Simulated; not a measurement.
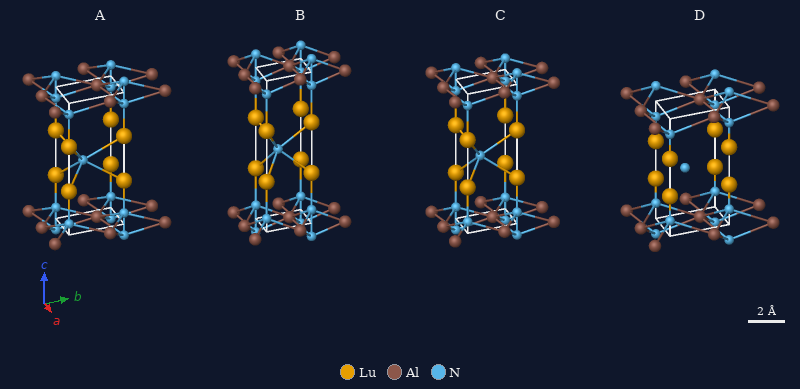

4 geometries from one relaxation of a crystal of Lu₂AlN₃ (a generated structure, set up in P-6m2) (coarse preliminary run), in shuffled order. The picture is a ball-and-stick view of the cell of the calculation, seen slightly off an axis.

Level of theory: DFT PBE, scalar-relativistic, plane waves, PAW. (plane-wave cutoff 420 eV; k-point mesh 6 × 6 × 4; occupations gaussian; smearing width 0.1 eV; no spin polarisation; cell and atoms relaxed; force threshold 0.04 eV/Å; at most 70 steps)

Order the frames from highest to lowest energy.

Answer. D, A, C, B. They are steps 0, 3, 5, 14, at +3630 meV per atom, +541 meV per atom, +150 meV per atom relative to the last. The largest moves relative to the cell, 0.38 Å, are those of N atoms. Largest moves by element: N 0.38 Å, Lu 0.07 Å. Al stays in place. The volume changes by −25.6 %, with a = b 4.370 → 3.322 Å (−24.0 %), c 6.780 → 8.729 Å (+28.7 %). Near-neighbour distances that change, for instance: Lu–Lu 4.370 → 3.322 Å, Lu–Lu 2.162 → 2.927 Å, Lu–N 1.418 → 2.130 Å, Al–N 2.676 → 2.067 Å. The space group stays P-6m2 (No. 187). After 11 accepted moves (14 points after the start) the energy has fallen by 3630 meV per atom. The largest force component goes from 31 to 0.018 eV/Å. The pressure goes from 46.38 to −0.16 GPa. The line search rejected the trial step at point 8 of the run. The SCF was repeated twice at an unchanged geometry on a basis and grid sized afresh for the cell, which shifted the energy by 18.8 meV per atom at most.

The PBE cell relaxation behind this (6 atoms in its input) took 4.6 min on one thread of Arm Neoverse V1, with a peak memory of 0.38 GiB. Command: `dft run input.yaml --threads 1 --pin off --max-ram 2560MiB --backend cpu --events-out ev --progress --plain --runs-dir out`. The host was shared, and the program was a development build.
